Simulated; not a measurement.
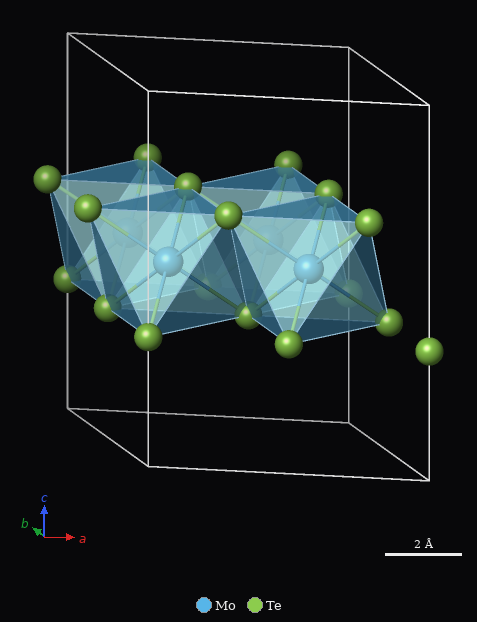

The structure as given in the input (polyhedral view of the 2 × 2 repeat of the cell, with the vacuum cut short, seen slightly off an axis; polyhedra are completed across the faces of the cell). An atom can appear more than once, as a periodic image.

## Run report: MoTe$_{2}$, geometry relaxation (part 1 of 2)

The run: geometry relaxation of MoTe$_{2}$ (slab, 3 atoms in the cell). Method and program: DFT PBE, scalar-relativistic, plane waves, PAW, no spin polarisation.

Output
```
Warning: crystal.periodic: the lattice vector that does not repeat stood 0.000° off the slab's normal, 18.000 Å along it as the deck builds it. The run solves the slab on a vector along the normal, 30.109 Å long, with every atom where it was (on the deck's vector they left 14.85 Å outside them, and the widest stretch free of ions among them is 1.58 Å). A fractional position that the run reports is one of the run's cell, which starts as this one, and not of the deck's: it goes into a deck with that cell's vectors. The slab on that cell runs as it stands in a deck that lists each atom with its symbol and moment, types crystal.periodic and leaves out crystal.checkpoint, crystal.saddle_side, crystal.structure_sha256, crystal.space_group, crystal.setting, crystal.reduce_to_primitive, crystal.supercell, crystal.defects and each atom's wyckoff. Where those keys changed the vectors of the plane, lay the indices of each lattice_plane and lattice_line anew on these rows. Along the normal they count this vector already. An outside_sphere can name other atoms there (type this run's as sites). In the order of the run's atom list the slab is: crystal.lattice: [[3.828996, 0.0, 0.0], [-1.914498, 3.316008, 0.0], [0.0, -0.0, 30.108614080000002]]; position: [0.33333333, 0.66666667, 0.298917777353902]; position: [0.66666667, 0.3333333299999999, 0.35129991343660005]; position: [0.0, 0.0, 0.24653564127120392];
crystal.periodic: the lattice vector that does not repeat stood 0.000° off the slab's normal, 18.000 Å along it as the deck builds it. The run solves the slab on a vector along the normal, 30.109 Å long, with every atom where it was (on the deck's vector they left 14.85 Å outside them, and the widest stretch free of ions among them is 1.58 Å). A fractional position that the run reports is one of the run's cell, which starts as this one, and not of the deck's: it goes into a deck with that cell's vectors. The slab on that cell runs as it stands in a deck that lists each atom with its symbol and moment, types crystal.periodic and leaves out crystal.checkpoint, crystal.saddle_side, crystal.structure_sha256, crystal.space_group, crystal.setting, crystal.reduce_to_primitive, crystal.supercell, crystal.defects and each atom's wyckoff. Where those keys changed the vectors of the plane, lay the indices of each lattice_plane and lattice_line anew on these rows. Along the normal they count this vector already. An outside_sphere can name other atoms there (type this run's as sites). In the order of the run's atom list the slab is: crystal.lattice: [[3.828996, 0.0, 0.0], [-1.914498, 3.316008, 0.0], [0.0, -0.0, 30.108614080000002]]; position: [0.33333333, 0.66666667, 0.298917777353902]; position: [0.66666667, 0.3333333299999999, 0.35129991343660005]; position: [0.0, 0.0, 0.24653564127120392];
Engine: dft, x86_64-unknown-linux-gnu
Pseudopotentials: kind: paw
Pseudopotential: Mo, paw, valence charge 14, recommended cutoff 420 eV (normal), Mo.paw
Pseudopotential: Te, paw, valence charge 16, recommended cutoff 420 eV (normal), Te.paw
Functional definition: PBE
  parameter kappa = 0.804
  parameter beta = 0.06672455060314922
  exchange = pbe_x(kappa = kappa, mu = beta*pi^2/3)
  correlation = pbe_c(beta = beta)
Crystal: 3 atoms, lattice volume = 382.289 Å³
Basis set: ecut = 420 eV, 7469 PW (Γ), exchange–correlation on 54×54×432 points (8 copies of the dense FFT grid, shifted against one another)
Bands: 28, of which v1, the nominal top of the filled ones, is band 23 counted from 1 (22 counted from 0)
Symmetry: 12 space group operations
Space group: P-3m1 (ITA 164), of the structure as read, at distance tolerance 7.3e-5 Å
k-points: 7 of 36
Non-local potential: Mo, projectors of the file, l = 0: 3, l = 1: 2, l = 2: 2, l = 3: 1
Non-local potential: Te, projectors of the file, l = 0: 2, l = 1: 2, l = 2: 2, l = 3: 2
PAW form: soft (Blöchl's): semilocal exchange-correlation on the pseudo side does not see the compensation charge
PAW one-centre angular grid: Mo, 590 points (default); XC on 64 Gauss nodes
PAW one-centre angular grid: Te, 590 points (default); XC on 64 Gauss nodes
Initial density: superposition of atomic densities (neutral atoms: chi_scale 0, normalization atom), corrected by the library's trained network
Initial wavefunctions: pseudopotential atomic-orbital guess
Functional: x = pbe(κ = 0.804, μ = 0.2195149727645171), c = pbe(β = 0.06672455060314922)
SCF iter   1: F=—  HF=-18915.713307 eV  |F-HF|=—  |Δ(HF+E_count)|=         —  Δρ=4.08e-3  dr2=3.45e-2  ethr=1.77e-3  ⟨swp⟩=13.1  Hψ=1374  notcnv=0
preconditioner: auto → LDOS  [metal: Δε(μ)=0.065 eV  Ē_g=6.904 eV  σ=0.100 eV  W_gap=0.33  n_scr=36 (ndim 8)  ℏωp=8.1 eV  f_vac=0.761  D(μ)=1.16/eV (n_scr^D=6)  β→1.0]
SCF iter   2: F=—  HF=-18915.718717 eV  |F-HF|=—  |Δ(HF+E_count)|=   5.41e-3  Δρ=3.79e-3  dr2=3.87e-2  ethr=7.51e-5  ⟨swp⟩=3.0  Hψ=503  notcnv=0  defer=5
SCF iter   3: F=—  HF=-18915.708411 eV  |F-HF|=—  |Δ(HF+E_count)|=   1.03e-2  Δρ=5.53e-4  dr2=1.31e-3  ethr=7.51e-5  ⟨swp⟩=3.1  Hψ=410  notcnv=0  defer=5
SCF iter   4: F=—  HF=-18915.708019 eV  |F-HF|=—  |Δ(HF+E_count)|=   3.92e-4  Δρ=1.31e-4  dr2=1.33e-4  ethr=2.85e-6  ⟨swp⟩=3.9  Hψ=454  notcnv=0  defer=5
SCF iter   5: F=—  HF=-18915.707981 eV  |F-HF|=—  |Δ(HF+E_count)|=   3.89e-5  Δρ=2.94e-5  dr2=3.80e-6  ethr=2.89e-7  ⟨swp⟩=3.6  Hψ=444  notcnv=0  defer=5
SCF iter   6: F=—  HF=-18915.708068 eV  |F-HF|=—  |Δ(HF+E_count)|=   8.77e-5  Δρ=1.29e-5  dr2=1.28e-6  ethr=8.25e-9  ⟨swp⟩=3.3  Hψ=395  notcnv=0  defer=5
iter 7 did not close the SCF: its close was put off until two iterations running show no level that it waits for move by more than its bar (scf_convergence_deferred on its scf_iter line)
SCF iter   7: F=-18915.708069 eV  HF=-18915.708069 eV  |F-HF|=9.67e-8  |Δ(HF+E_count)|=   2.88e-7  Δρ=2.55e-6  dr2=1.52e-8  ethr=2.17e-10  ⟨swp⟩=14.3  Hψ=1237  notcnv=0
iter 8 did not close the SCF: its close was put off until two iterations running show no level that it waits for move by more than its bar (scf_convergence_deferred on its scf_iter line)
SCF iter   8: F=-18915.708069 eV  HF=-18915.708069 eV  |F-HF|=1.24e-8  |Δ(HF+E_count)|=   8.83e-8  Δρ=6.80e-7  dr2=1.14e-9  ethr=3.31e-11  ⟨swp⟩=4.9  Hψ=779  notcnv=0
SCF iter   9: F=-18915.708069 eV  HF=-18915.708069 eV  |F-HF|=1.12e-9  |Δ(HF+E_count)|=   1.18e-8  Δρ=1.08e-7  dr2=2.69e-11  ethr=2.48e-12  ⟨swp⟩=3.4  Hψ=709  notcnv=0
SCF 1 converged in 9 iterations: F = -18915.708069 eV  dr2 = 2.69e-11
  greatest PAW one-centre occupation: 0.998 electrons in one spin orbital (limit 2), on the Mo atom at site 0 (counted from 0), in its partial waves of l = 0
relax step   1: F+E_penalty+E_count = -18915.70806866 eV  Δ(F+E_penalty+E_count) = +0.000e0 eV  max|allowed force component| = 1.335e0 eV/Å  Δτ_max = 0.0000 Å  P = -0.995 N/m  Ω = 382.289 Å³  fix = [c, alpha, beta]  reactions: c -0.000 N/m  (9 SCF iters, dr2 threshold 1.00e-7 eV, accepted)
Crystal: 3 atoms, lattice volume = 376.759 Å³
Basis set: ecut = 420 eV, 7349 PW (Γ), exchange–correlation on 54×54×432 points (8 copies of the dense FFT grid, shifted against one another)
Initial density: handed on by an earlier stage of this run
Initial wavefunctions: those handed on with the density
iter 1 solved again at ethr=4.91e-4 eV; its pass at ethr=3.10e-3 eV (dr2=2.26e-1 eV) is discarded
SCF iter   1: F=—  HF=-18915.918858 eV  |F-HF|=—  |Δ(HF+E_count)|=         —  Δρ=5.62e-3  dr2=2.19e-1  ethr=4.91e-4  ⟨swp⟩=2.0  Hψ=1372  notcnv=0
preconditioner: auto → LDOS  [metal: Δε(μ)=0.086 eV  Ē_g=6.614 eV  σ=0.100 eV  W_gap=0.40  n_scr=36 (ndim 8)  ℏωp=8.1 eV  f_vac=0.744  D(μ)=2.14/eV (n_scr^D=8)  β→1.0]
SCF iter   2: F=—  HF=-18915.903817 eV  |F-HF|=—  |Δ(HF+E_count)|=   1.50e-2  Δρ=3.28e-3  dr2=8.15e-2  ethr=4.77e-4  ⟨swp⟩=2.9  Hψ=343  notcnv=0
SCF iter   3: F=—  HF=-18915.896433 eV  |F-HF|=—  |Δ(HF+E_count)|=   7.38e-3  Δρ=1.21e-3  dr2=1.84e-2  ethr=1.77e-4  ⟨swp⟩=2.7  Hψ=330  notcnv=0  defer=1
SCF iter   4: F=—  HF=-18915.894725 eV  |F-HF|=—  |Δ(HF+E_count)|=   1.71e-3  Δρ=3.30e-4  dr2=5.15e-4  ethr=4.01e-5  ⟨swp⟩=2.3  Hψ=278  notcnv=0  defer=1
SCF iter   5: F=—  HF=-18915.894498 eV  |F-HF|=—  |Δ(HF+E_count)|=   2.27e-4  Δρ=9.12e-5  dr2=4.66e-5  ethr=1.12e-6  ⟨swp⟩=3.1  Hψ=420  notcnv=0  defer=1
SCF iter   6: F=—  HF=-18915.894593 eV  |F-HF|=—  |Δ(HF+E_count)|=   9.53e-5  Δρ=3.23e-5  dr2=2.26e-6  ethr=1.01e-7  ⟨swp⟩=2.7  Hψ=318  notcnv=0  defer=1
SCF iter   7: F=-18915.894597 eV  HF=-18915.894597 eV  |F-HF|=1.70e-7  |Δ(HF+E_count)|=   4.03e-6  Δρ=5.88e-6  dr2=1.35e-7  ethr=6.52e-10  ⟨swp⟩=13.4  Hψ=1174  notcnv=0
SCF 2 converged in 7 iterations: F = -18915.894597 eV  dr2 = 1.35e-7
relax step   2: F+E_penalty+E_count = -18915.89459713 eV  Δ(F+E_penalty+E_count) = -1.865e-1 eV  max|allowed force component| = 5.351e-1 eV/Å  Δτ_max = 0.1949 Å  P = -5.409 N/m  Ω = 376.759 Å³  energy of the carried Pulay correction = +2.221e-4 eV  fix = [c, alpha, beta]  reactions: c -0.000 N/m  (7 SCF iters, dr2 threshold 3.00e-7 eV, accepted)
Crystal: 3 atoms, lattice volume = 345.699 Å³
Basis set: ecut = 420 eV, 6641 PW (Γ), exchange–correlation on 54×54×432 points (8 copies of the dense FFT grid, shifted against one another)
iter 1 solved again at ethr=6.07e-5 eV; its pass at ethr=3.10e-3 eV (dr2=2.79e-2 eV) is discarded
SCF iter   1: F=—  HF=-18916.146167 eV  |F-HF|=—  |Δ(HF+E_count)|=         —  Δρ=1.99e-3  dr2=2.83e-2  ethr=6.07e-5  ⟨swp⟩=2.9  Hψ=1527  notcnv=0
preconditioner: auto → LDOS  [insulator: Δε(μ)=0.628 eV  Ē_g=6.891 eV  σ=0.100 eV  W_gap=0.82  n_scr=18 (ndim 8)  ℏωp=8.5 eV  f_vac=0.742  D(μ)=2.75/eV (n_scr^D=10)  ε∞_Penn≈2.5  β→1.0]
SCF iter   2: F=—  HF=-18916.143990 eV  |F-HF|=—  |Δ(HF+E_count)|=   2.18e-3  Δρ=1.04e-3  dr2=6.25e-3  ethr=6.07e-5  ⟨swp⟩=2.4  Hψ=367  notcnv=0
SCF iter   3: F=—  HF=-18916.142679 eV  |F-HF|=—  |Δ(HF+E_count)|=   1.31e-3  Δρ=3.90e-4  dr2=8.68e-4  ethr=1.36e-5  ⟨swp⟩=3.0  Hψ=435  notcnv=0
SCF iter   4: F=—  HF=-18916.142432 eV  |F-HF|=—  |Δ(HF+E_count)|=   2.47e-4  Δρ=6.70e-5  dr2=2.25e-5  ethr=1.89e-6  ⟨swp⟩=3.4  Hψ=445  notcnv=0
SCF iter   5: F=—  HF=-18916.142524 eV  |F-HF|=—  |Δ(HF+E_count)|=   9.26e-5  Δρ=2.50e-5  dr2=4.43e-6  ethr=4.89e-8  ⟨swp⟩=3.6  Hψ=437  notcnv=0
SCF iter   6: F=-18916.142524 eV  HF=-18916.142524 eV  |F-HF|=2.72e-8  |Δ(HF+E_count)|=   2.49e-7  Δρ=7.42e-6  dr2=2.69e-7  ethr=6.52e-10  ⟨swp⟩=10.3  Hψ=1340  notcnv=0
SCF 3 converged in 6 iterations: F = -18916.142524 eV  dr2 = 2.69e-7
relax step   3: F+E_penalty+E_count = -18916.14252414 eV  Δ(F+E_penalty+E_count) = -2.479e-1 eV  max|allowed force component| = 9.315e-2 eV/Å  Δτ_max = 0.0382 Å  P = -2.903 N/m  Ω = 345.699 Å³  energy of the carried Pulay correction = +1.532e-3 eV  fix = [c, alpha, beta]  reactions: c -0.000 N/m  (6 SCF iters, dr2 threshold 3.00e-7 eV, accepted)
Crystal: 3 atoms, lattice volume = 311.099 Å³
Basis set: ecut = 420 eV, 6041 PW (Γ), exchange–correlation on 54×54×432 points (8 copies of the dense FFT grid, shifted against one another)
iter 1 solved again at ethr=1.74e-4 eV; its pass at ethr=3.10e-3 eV (dr2=7.99e-2 eV) is discarded
SCF iter   1: F=—  HF=-18916.231783 eV  |F-HF|=—  |Δ(HF+E_count)|=         —  Δρ=2.97e-3  dr2=8.60e-2  ethr=1.74e-4  ⟨swp⟩=2.4  Hψ=1534  notcnv=0
preconditioner: auto → LDOS  [insulator: Δε(μ)=0.565 eV  Ē_g=7.211 eV  σ=0.100 eV  W_gap=0.53  n_scr=18 (ndim 8)  ℏωp=8.9 eV  f_vac=0.734  D(μ)=1.50/eV (n_scr^D=8)  ε∞_Penn≈2.5  β→1.0]
SCF iter   2: F=—  HF=-18916.226494 eV  |F-HF|=—  |Δ(HF+E_count)|=   5.29e-3  Δρ=1.95e-3  dr2=3.86e-2  ethr=1.74e-4  ⟨swp⟩=3.6  Hψ=449  notcnv=0
SCF iter   3: F=—  HF=-18916.219375 eV  |F-HF|=—  |Δ(HF+E_count)|=   7.12e-3  Δρ=4.51e-4  dr2=1.26e-3  ethr=8.38e-5  ⟨swp⟩=3.0  Hψ=424  notcnv=0
SCF iter   4: F=—  HF=-18916.219085 eV  |F-HF|=—  |Δ(HF+E_count)|=   2.90e-4  Δρ=1.02e-4  dr2=3.16e-5  ethr=2.74e-6  ⟨swp⟩=3.0  Hψ=411  notcnv=0
SCF iter   5: F=—  HF=-18916.219168 eV  |F-HF|=—  |Δ(HF+E_count)|=   8.24e-5  Δρ=3.00e-5  dr2=3.98e-6  ethr=6.87e-8  ⟨swp⟩=4.3  Hψ=448  notcnv=0
SCF iter   6: F=—  HF=-18916.219168 eV  |F-HF|=—  |Δ(HF+E_count)|=   4.94e-7  Δρ=1.01e-5  dr2=5.00e-7  ethr=8.64e-9  ⟨swp⟩=3.6  Hψ=393  notcnv=0
SCF iter   7: F=-18916.219169 eV  HF=-18916.219169 eV  |F-HF|=2.33e-8  |Δ(HF+E_count)|=   5.59e-7  Δρ=2.49e-6  dr2=1.76e-8  ethr=6.52e-10  ⟨swp⟩=12.1  Hψ=1092  notcnv=0
SCF 4 converged in 7 iterations: F = -18916.219169 eV  dr2 = 1.76e-8
relax step   4: F+E_penalty+E_count = -18916.21916886 eV  Δ(F+E_penalty+E_count) = -7.664e-2 eV  max|allowed force component| = 6.069e-2 eV/Å  Δτ_max = 0.0818 Å  P = +0.999 N/m  Ω = 311.099 Å³  energy of the carried Pulay correction = +3.131e-3 eV  fix = [c, alpha, beta]  reactions: c +0.000 N/m  (7 SCF iters, dr2 threshold 3.00e-7 eV, accepted)
Crystal: 3 atoms, lattice volume = 320.877 Å³
Basis set: ecut = 420 eV, 6215 PW (Γ), exchange–correlation on 54×54×432 points (8 copies of the dense FFT grid, shifted against one another)
iter 1 solved again at ethr=1.71e-5 eV; its pass at ethr=3.10e-3 eV (dr2=7.86e-3 eV) is discarded
SCF iter   1: F=—  HF=-18916.228539 eV  |F-HF|=—  |Δ(HF+E_count)|=         —  Δρ=9.77e-4  dr2=7.93e-3  ethr=1.71e-5  ⟨swp⟩=3.0  Hψ=1491  notcnv=0
preconditioner: auto → LDOS  [insulator: Δε(μ)=0.602 eV  Ē_g=7.114 eV  σ=0.100 eV  W_gap=0.62  n_scr=18 (ndim 8)  ℏωp=8.8 eV  f_vac=0.738  D(μ)=1.91/eV (n_scr^D=8)  ε∞_Penn≈2.5  β→1.0]
SCF iter   2: F=—  HF=-18916.227848 eV  |F-HF|=—  |Δ(HF+E_count)|=   6.91e-4  Δρ=6.84e-4  dr2=2.67e-3  ethr=1.71e-5  ⟨swp⟩=3.0  Hψ=396  notcnv=0
SCF iter   3: F=—  HF=-18916.227183 eV  |F-HF|=—  |Δ(HF+E_count)|=   6.65e-4  Δρ=1.95e-4  dr2=1.91e-4  ethr=5.80e-6  ⟨swp⟩=3.0  Hψ=423  notcnv=0
SCF iter   4: F=—  HF=-18916.227206 eV  |F-HF|=—  |Δ(HF+E_count)|=   2.30e-5  Δρ=2.87e-5  dr2=2.52e-6  ethr=4.16e-7  ⟨swp⟩=3.1  Hψ=405  notcnv=0
SCF iter   5: F=—  HF=-18916.227206 eV  |F-HF|=—  |Δ(HF+E_count)|=   3.45e-7  Δρ=8.22e-6  dr2=5.98e-7  ethr=6.52e-10  ⟨swp⟩=16.3  Hψ=1432  notcnv=0
SCF iter   6: F=-18916.227206 eV  HF=-18916.227206 eV  |F-HF|=2.56e-8  |Δ(HF+E_count)|=   3.92e-8  Δρ=2.56e-6  dr2=3.22e-8  ethr=6.52e-10  ⟨swp⟩=8.0  Hψ=773  notcnv=0
SCF 5 converged in 6 iterations: F = -18916.227206 eV  dr2 = 3.22e-8
relax step   5: F+E_penalty+E_count = -18916.22720608 eV  Δ(F+E_penalty+E_count) = -8.037e-3 eV  max|allowed force component| = 1.459e-2 eV/Å  Δτ_max = 0.0298 Å  P = -0.241 N/m  Ω = 320.877 Å³  energy of the carried Pulay correction = +2.663e-3 eV  fix = [c, alpha, beta]  reactions: c -0.000 N/m  (6 SCF iters, dr2 threshold 3.00e-7 eV, accepted)
Crystal: 3 atoms, lattice volume = 318.916 Å³
Basis set: ecut = 420 eV, 6203 PW (Γ), exchange–correlation on 54×54×432 points (8 copies of the dense FFT grid, shifted against one another)
iter 1 solved again at ethr=4.77e-7 eV; its pass at ethr=3.10e-3 eV (dr2=2.20e-4 eV) is discarded
SCF iter   1: F=—  HF=-18916.227879 eV  |F-HF|=—  |Δ(HF+E_count)|=         —  Δρ=1.94e-4  dr2=2.92e-4  ethr=4.77e-7  ⟨swp⟩=4.3  Hψ=1340  notcnv=0
preconditioner: auto → LDOS  [insulator: Δε(μ)=0.595 eV  Ē_g=7.136 eV  σ=0.100 eV  W_gap=0.60  n_scr=18 (ndim 8)  ℏωp=8.8 eV  f_vac=0.738  D(μ)=1.84/eV (n_scr^D=8)  ε∞_Penn≈2.5  β→1.0]
SCF iter   2: F=—  HF=-18916.227855 eV  |F-HF|=—  |Δ(HF+E_count)|=   2.34e-5  Δρ=1.31e-4  dr2=1.05e-4  ethr=4.77e-7  ⟨swp⟩=3.0  Hψ=399  notcnv=0
SCF iter   3: F=—  HF=-18916.227828 eV  |F-HF|=—  |Δ(HF+E_count)|=   2.70e-5  Δρ=3.64e-5  dr2=6.75e-6  ethr=2.28e-7  ⟨swp⟩=3.0  Hψ=435  notcnv=0
SCF iter   4: F=—  HF=-18916.227913 eV  |F-HF|=—  |Δ(HF+E_count)|=   8.43e-5  Δρ=5.44e-6  dr2=9.08e-8  ethr=1.82e-10  ⟨swp⟩=12.0  Hψ=1445  notcnv=0
SCF iter   5: F=-18916.227913 eV  HF=-18916.227913 eV  |F-HF|=1.63e-8  |Δ(HF+E_count)|=   6.66e-8  Δρ=1.10e-6  dr2=5.31e-9  ethr=1.82e-10  ⟨swp⟩=6.4  Hψ=726  notcnv=0
SCF 6 converged in 5 iterations: F = -18916.227913 eV  dr2 = 5.31e-9
relax step   6: F+E_penalty+E_count = -18916.22791275 eV  Δ(F+E_penalty+E_count) = -7.067e-4 eV  max|allowed force component| = 7.675e-4 eV/Å  Δτ_max = 0.0060 Å  P = -0.018 N/m  Ω = 318.916 Å³  energy of the carried Pulay correction = +2.756e-3 eV  fix = [c, alpha, beta]  reactions: c -0.000 N/m  (5 SCF iters, dr2 threshold 8.38e-8 eV, accepted)
Basis set: ecut = 420 eV, 6203 PW (Γ), exchange–correlation on 48×48×432 points (8 copies of the dense FFT grid, shifted against one another)
Initial wavefunctions: pseudopotential atomic-orbital guess (no wavefunctions were taken with the density)
iter 1 solved again at ethr=2.08e-8 eV; its pass at ethr=3.10e-3 eV (dr2=9.56e-6 eV) is discarded
```

Cost: a run of the PBE cell relaxation behind this (3 atoms in its input) took 19 s of wall time on 4 threads of Intel Xeon Platinum 8259CL (Skylake/Cascade Lake), with a peak memory of 0.79 GiB. The command was `dft run input.yaml --threads 4 --pin off --max-ram 11264MiB --backend cpu --events-out ev --progress --plain --runs-dir out`. The host was shared, and the program was a development build.
